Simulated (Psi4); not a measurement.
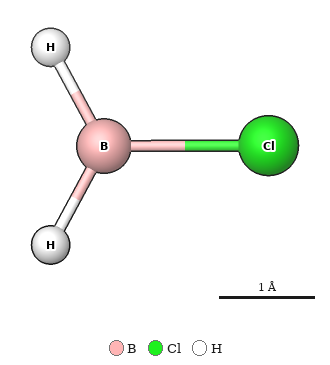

Fig. 1: The structure as given in the input (ball-and-stick view, seen on its broad side). Bond lengths as drawn: B–Cl 1.73 Å and B–H 1.19 Å.

## Excited-state calculation, with input and output: BH₂Cl

System: BH₂Cl, SMILES BCl.
Method: TDDFT (B3LYP)/def2-TZVPD, RKS (Psi4 1.11).

The geometry comes from this level: PBE0-D4/def2-TZVP.

**Output**
```
Psi4 1.11 release

   => Loading Basis Set <=

    Name: DEF2-TZVPD
    Role: ORBITAL
    Keyword: BASIS

         ---------------------------------------------------------
                                   SCF
                              RKS Reference
                        1 Threads,   1525 MiB Core
         ---------------------------------------------------------

  ==> Geometry <==

    Molecular point group: c1
    Full point group: C1

    Geometry (in Angstrom), charge = 0, multiplicity = 1:

       Center              X                  Y                   Z               Mass
    ------------   -----------------  -----------------  -----------------  -----------------
         B           -1.059437533488     0.298163453928    -0.569512144441    11.009305360000
         CL           0.422262466512    -0.118836546072     0.226987855559    34.968852682000
         H           -2.048937533488    -0.283036546072    -0.253812144441     1.007825032230
         H           -1.029337533488     1.149263453928    -1.400812144441     1.007825032230

  Running in c1 symmetry.

  Rotational constants: A =      7.59155  B =      0.52730  C =      0.49305 [cm^-1]
  Rotational constants: A = 227588.80103  B =  15807.98985  C =  14781.30193 [MHz]
  Nuclear repulsion =   37.783015982108225

  Charge       = 0
  Multiplicity = 1
  Electrons    = 24
  Nalpha       = 12
  Nbeta        = 12

  ==> Algorithm <==

  SCF Algorithm Type is PK.
  DIIS enabled.
  MOM disabled.
  Fractional occupation disabled.
  Guess Type is SAD.
  Energy threshold   = 1.00e-06
  Density threshold  = 1.00e-06
  Integral threshold = 1.00e-12

  ==> Primary Basis <==

  Basis Set: DEF2-TZVPD
    Blend: DEF2-TZVPD
    Number of shells: 39
    Number of basis functions: 101
    Number of Cartesian functions: 113
    Spherical Harmonics?: true
    Max angular momentum: 3

  ==> DFT Potential <==

   => LibXC <=

    Version 7.1.2

   => Composite Functional: B3LYP <=

    B3LYP Hyb-GGA Exchange-Correlation Functional

    Deriv               =              1
    GGA                 =           TRUE
    Meta                =          FALSE

    Exchange Hybrid     =           TRUE
    MP2 Hybrid          =          FALSE

   => Exchange Functionals <=

    0.0800   Slater exchange
    0.7200         Becke 88

   => Exact (HF) Exchange <=

    0.2000               HF

   => Correlation Functionals <=

    0.1900   Vosko, Wilk & Nusair (VWN5_RPA)
    0.8100   Lee, Yang & Parr

   => LibXC Density Thresholds  <==

    XC_HYB_GGA_XC_B3LYP:  1.00E-15

   => Molecular Quadrature <=

    Radial Scheme          =       TREUTLER
    Pruning Scheme         =           NONE
    Nuclear Scheme         =       TREUTLER

    Blocking Scheme        =         OCTREE
    BS radius alpha        =              1
    Pruning alpha          =              1
    Radial Points          =             99
    Spherical Points       =            590
    Total Points           =         226512
    Total Blocks           =           1710
    Max Points             =            256
    Max Functions          =            101
    Weights Tolerance      =       1.00E-15

  ==> Integral Setup <==

  Using in-core PK algorithm.
   Calculation information:
      Number of atoms:                   4
      Number of AO shells:              39
      Number of primitives:             66
      Number of atomic orbitals:       113
      Number of basis functions:       101

      Integral cutoff                 1.00e-12
      Number of threads:                 1

  Performing in-core PK
  Using 26537952 doubles for integral storage.
  We computed 299871 shell quartets total.
  Whereas there are 304590 unique shell quartets.

  ==> DiskJK: Disk-Based J/K Matrices <==

    J tasked:                  Yes
    K tasked:                  Yes
    wK tasked:                  No
    Memory [MiB]:              793
    Schwarz Cutoff:          1E-12

  Cached 50.0% of DFT collocation blocks in 0.288 [GiB].

  Minimum eigenvalue in the overlap matrix is 4.1283655646E-04.
  Reciprocal condition number of the overlap matrix is 5.5866445746E-05.
    Using symmetric orthogonalization.

  ==> Pre-Iterations <==

  SCF Guess: Superposition of Atomic Densities via on-the-fly atomic UHF (no occupation information).

   -------------------------
    Irrep   Nso     Nmo
   -------------------------
     A        101     101
   -------------------------
    Total     101     101
   -------------------------

  ==> Iterations <==

                        Total Energy        Delta E     RMS |[F,P]|

   @RKS iter SAD:  -485.92626223165053   -4.85926e+02   0.00000e+00
   @RKS iter   1:  -486.22616914863215   -2.99907e-01   3.97742e-03 ADIIS/DIIS
   @RKS iter   2:  -486.22801500731123   -1.84586e-03   3.61188e-03 ADIIS/DIIS
   @RKS iter   3:  -486.30809469785578   -8.00797e-02   8.37861e-04 ADIIS/DIIS
   @RKS iter   4:  -486.31115895496600   -3.06426e-03   1.57672e-04 ADIIS/DIIS
   @RKS iter   5:  -486.31126997757576   -1.11023e-04   5.00782e-05 DIIS
   @RKS iter   6:  -486.31128341957151   -1.34420e-05   3.71850e-06 DIIS
   @RKS iter   7:  -486.31128350793415   -8.83626e-08   1.06953e-06 DIIS
   @RKS iter   8:  -486.31128351517054   -7.23639e-09   8.37877e-08 DIIS
  Energy and wave function converged.

  ==> Post-Iterations <==

   Electrons on quadrature grid:
      Ntotal   =   24.0000000682 ; deviation = 6.819e-08

    Orbital Energies [Eh]
    ---------------------

    Doubly Occupied:

       1A   -101.537187     2A     -9.471030     3A     -7.229485
       4A     -7.226879     5A     -7.223742     6A     -6.807177
       7A     -0.854200     8A     -0.525909     9A     -0.412610
      10A     -0.405969    11A     -0.364605    12A     -0.310403

    Virtual:

      13A     -0.076633    14A      0.003674    15A      0.023953
      16A      0.038283    17A      0.044828    18A      0.068079
      19A      0.080329    20A      0.096411    21A      0.096792
      22A      0.118768    23A      0.135845    24A      0.157072
      25A      0.160259    26A      0.179726    27A      0.199329
      28A      0.209933    29A      0.210228    30A      0.216590
      31A      0.225809    32A      0.239382    33A      0.239873
      34A      0.276931    35A      0.294976    36A      0.311251
      37A      0.335812    38A      0.350840    39A      0.386049
      40A      0.400035    41A      0.406892    42A      0.470134
      43A      0.502050    44A      0.555486    45A      0.581757
      46A      0.584176    47A      0.584935    48A      0.597969
      49A      0.612536    50A      0.629295    51A      0.699236
      52A      0.719104    53A      0.728286    54A      0.749332
      55A      0.893929    56A      0.901083    57A      0.980427
      58A      1.035755    59A      1.164834    60A      1.170389
      61A      1.306405    62A      1.502021    63A      1.524321
      64A      1.655242    65A      1.734187    66A      1.790049
      67A      1.822025    68A      1.841226    69A      1.854295
      70A      1.872640    71A      1.889490    72A      1.915405
      73A      1.916584    74A      1.924956    75A      1.943462
      76A      1.976185    77A      2.034154    78A      2.038673
      79A      2.054924    80A      2.108287    81A      2.191083
      82A      2.341779    83A      2.357131    84A      2.368654
      85A      2.378632    86A      2.464419    87A      2.505956
      88A      2.575628    89A      2.581134    90A      2.834922
      91A      2.934900    92A      3.049878    93A      3.096607
      94A      3.250685    95A      3.415773    96A      3.466622
      97A     10.804191    98A     10.825255    99A     11.222671
     100A     14.481844   101A     25.331744

    Final Occupation by Irrep:
              A
    DOCC [    12 ]
    NA   [    12 ]
    NB   [    12 ]

  @RKS Final Energy:  -486.31128351517054

   => Energetics <=

    Nuclear Repulsion Energy =             37.7830159821082248
    One-Electron Energy =                -744.4752403580353075
    Two-Electron Energy =                 247.0279189258564543
    DFT Exchange-Correlation Energy =     -26.6469780650999688
    Empirical Dispersion Energy =           0.0000000000000000
    VV10 Nonlocal Energy =                  0.0000000000000000
    Total Energy =                       -486.3112835151705440

Computation Completed

Properties will be evaluated at   0.000000,   0.000000,   0.000000 [a0]

Properties computed using the SCF density matrix

 Multipole Moments:

 ------------------------------------------------------------------------------------
     Multipole            Electronic (a.u.)      Nuclear  (a.u.)        Total (a.u.)
 ------------------------------------------------------------------------------------

 L = 1.  Multiply by 2.5417464519 to convert [e a0] to [Debye]
 Dipole X            :          2.0709316           -2.2620037           -0.1910721
 Dipole Y            :         -0.5826917            0.6365030            0.0538113
 Dipole Z            :          1.1130792           -1.2158337           -0.1027544
 Magnitude           :                                                    0.2235233

 ------------------------------------------------------------------------------------

	total time  =          8 seconds =       0.13 minutes

******************************************************************************************
**********                               WARNING                                **********
**********       The names of excited state variables changed between 1.5       **********
**********     and 1.6. For a quick solution, remove the symmetry specifier     **********
**********   from the variable name. For full details, see 'Notes on Psivars'   **********
**********                        in the documentation.                         **********
******************************************************************************************

         ---------------------------------------------------------
                         TDSCF excitation energies
         ---------------------------------------------------------

  ==> Options <==

     Residual threshold  : 1.0000e-04
     Initial guess       : denominators
     Reference           : RHF
     Solver type         : RPA (Hamiltonian)

  ==> Requested Excitations <==

      4 singlet states with A symmetry

  ==> Seeking the lowest 4 singlet states with A symmetry

                        Generalized Hamiltonian Solver

  ==> Options <==

    Max number of iterations        = 60
    Eigenvector tolerance           = 1.0000e-04
    Max number of expansion vectors = 800

  => Iterations <=
                              Max[D[value]]     Max[|R|]   # vectors
  HamiltonianSolver iter   1:   2.81065e-01  1.25350e-01     16
  HamiltonianSolver iter   2:   3.65925e-03  3.83527e-02     24
  HamiltonianSolver iter   3:   2.15717e-04  1.24261e-02     32
  HamiltonianSolver iter   4:   1.89113e-05  4.13668e-03     40
  HamiltonianSolver iter   5:   1.63336e-06  1.65246e-03     48
  HamiltonianSolver iter   6:   9.18183e-03  9.02408e-02     54
  HamiltonianSolver iter   7:   1.35759e-03  2.66727e-02     60
  HamiltonianSolver iter   8:   8.95218e-05  9.80128e-03     64
  HamiltonianSolver iter   9:   7.92646e-06  3.75824e-03     66
  HamiltonianSolver iter  10:   9.98346e-07  1.26580e-03     68
  HamiltonianSolver iter  11:   9.71187e-08  5.42085e-04     70
  HamiltonianSolver iter  12:   1.40076e-08  2.02257e-04     72
  HamiltonianSolver iter  13:   1.77797e-09  7.67316e-05     74      Converged

******************************************************************************************
**********                               WARNING                                **********
**********  Length-gauge rotatory strengths are **NOT** gauge-origin invariant  **********
******************************************************************************************

                                    Excitation Energy         Total Energy        Oscillator Strength             Rotatory Strength
     #   Sym: GS->ES (Trans)        au              eV              au          au (length)    au (velocity)    au (length)    au (velocity)
    ---- -------------------- --------------- --------------- --------------- --------------- --------------- --------------- ---------------
     1        A->A (1 A)       0.18033         4.90707        -486.13095       0.0000          0.0000          0.0000         -0.0000
     2        A->A (1 A)       0.26489         7.20793        -486.04640       0.1120          0.1131         -0.0000         -0.0000
     3        A->A (1 A)       0.27552         7.49740        -486.03576       0.0070          0.0068          0.0000          0.0000
     4        A->A (1 A)       0.27793         7.56294        -486.03335       0.0000          0.0000         -0.0000         -0.0000

Contributing excitations and de-excitations
Only contributions with abs(coeff) > 1.00e-01 will be printed:

Excited State    1 (1 A):   0.18033 au   252.66 nm f = 0.0000
  Sums of squares: Xssq =  1.000443e+00; Yssq =  4.426334e-04; Xssq - Yssq =  1.000000e+00
     12a  ->  13a    -0.998240 (99.648%)

Excited State    2 (1 A):   0.26489 au   172.01 nm f = 0.1120
  Sums of squares: Xssq =  1.007074e+00; Yssq =  7.074415e-03; Xssq - Yssq =  1.000000e+00
     10a  ->  22a    -0.116532 ( 1.358%)
     11a  ->  13a    -0.979060 (95.856%)

Excited State    3 (1 A):   0.27552 au   165.37 nm f = 0.0070
  Sums of squares: Xssq =  1.001335e+00; Yssq =  1.334532e-03; Xssq - Yssq =  1.000000e+00
     10a  ->  13a    -0.995507 (99.103%)

Excited State    4 (1 A):   0.27793 au   163.94 nm f = 0.0000
  Sums of squares: Xssq =  1.000379e+00; Yssq =  3.790503e-04; Xssq - Yssq =  1.000000e+00
      9a  ->  13a    -0.997707 (99.542%)

******************************************************************************************
**********                               WARNING                                **********
**********       The names of excited state variables changed between 1.5       **********
**********     and 1.6. For a quick solution, remove the symmetry specifier     **********
**********   from the variable name. For full details, see 'Notes on Psivars'   **********
**********                        in the documentation.                         **********
******************************************************************************************

  Variable Map:
  ----------------------------------------------------------------------------
  "CURRENT ENERGY"              =>    -486.311283515171
  "CURRENT REFERENCE ENERGY"    =>    -486.311283515171
  "DD SOLVATION ENERGY"         =>       0.000000000000
  "DFT FUNCTIONAL TOTAL ENERGY" =>    -486.311283515171
  "DFT TOTAL ENERGY"            =>    -486.311283515171
  "DFT VV10 ENERGY"             =>       0.000000000000
  "DFT XC ENERGY"               =>     -26.646978065100
  "GRID ELECTRONS ALPHA"        =>      12.000000034094
  "GRID ELECTRONS BETA"         =>      12.000000034094
  "GRID ELECTRONS TOTAL"        =>      24.000000068187
  "NUCLEAR REPULSION ENERGY"    =>      37.783015982108
  "ONE-ELECTRON ENERGY"         =>    -744.475240358035
  "PCM POLARIZATION ENERGY"     =>       0.000000000000
  "PE ENERGY"                   =>       0.000000000000
  "SCF ITERATION ENERGY"        =>    -486.311283515171
  "SCF ITERATIONS"              =>       8.000000000000
  "SCF TOTAL ENERGY"            =>    -486.311283515171
  "TWO-ELECTRON ENERGY"         =>     247.027918925856
  "XC GRID RADIAL POINTS"       =>      99.000000000000
  "XC GRID SPHERICAL POINTS"    =>     590.000000000000
  "XC GRID TOTAL POINTS"        =>  226512.000000000000

  Array Variable Map:
  ----------------------------------------------------------------------------
  "CURRENT DIPOLE"              =>      -0.191072110841 ... -0.102754416579 1 by 3
  "SCF DIPOLE"                  =>      -0.191072110841 ... -0.102754416579 1 by 3
  "SCF TOTAL ENERGIES"          =>    -485.926262231651 ... -486.311283515171 1 by 9

    Psi4 run time: 0:01:00.59
```

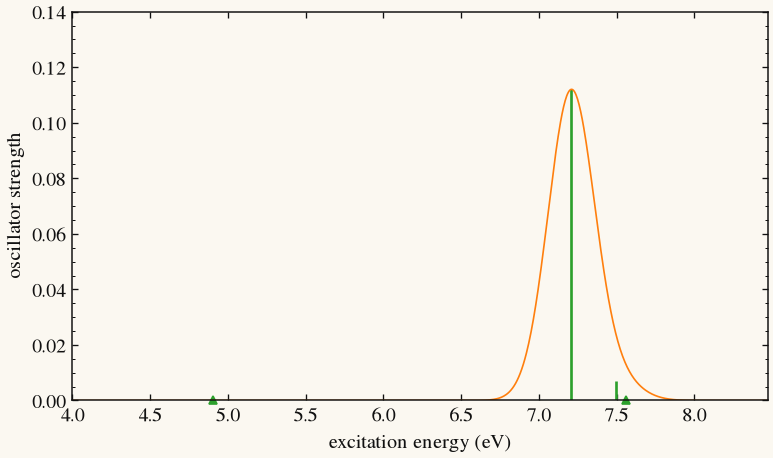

Fig. 2: Computed excitations as sticks (degenerate states added up, dark ones marked on the axis), with a Gaussian envelope of 0.35 eV full width at half maximum, scaled to the tallest. Of the 4 states the lowest lies at 4.91 eV (f = 0.000); the strongest line is at 7.21 eV, or 172 nm (f = 0.112).

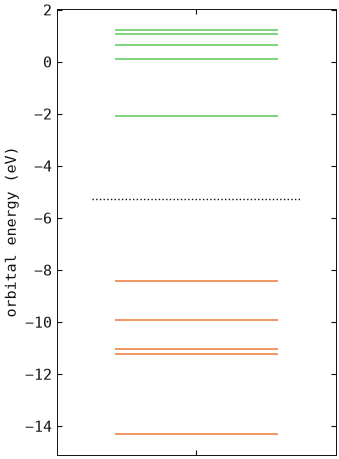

Fig. 3: Orbital energies near the frontier; the dotted line parts filled from empty levels, and levels within 0.02 eV of each other stand side by side. Highest filled −8.45 eV, lowest empty −2.09 eV, 6.36 eV apart.

This output came from the following input.

**Input file (bclh2.in)**
```python
memory 1.6 GB

molecule m {
  B     -0.116700     0.021700    -0.075300
  Cl     1.365000    -0.395300     0.721200
  H     -1.106200    -0.559500     0.240400
  H     -0.086600     0.872800    -0.906600
  symmetry c1
}

set basis def2-TZVPD
set puream true
set scf_type pk
set dft_radial_points 99
set dft_spherical_points 590
set save_jk true

from psi4.driver.procrouting.response.scf_response import tdscf_excitations
e_tot, wfn = energy('b3lyp', return_wfn=True)
states = tdscf_excitations(wfn, states=4, tda=False)
print_variables()
```

Launched with:
```bash
psi4 -i bclh2.in -o bclh2.out -n 1
```

**Summary**

| quantity | value |
| --- | --- |
| outcome | converged |
| total energy | −486.311284 hartree |
| basis functions | 101 |
| HOMO | −8.45 eV |
| LUMO | −2.09 eV |
| dipole moment | 0.57 D |
| lowest excitation | 4.91 eV |
| hardware | 1 thread of Intel Xeon (Sapphire Rapids), 64 GiB of memory available, shared host |
| wall time | 62 s |
| peak memory | 0.73 GiB |
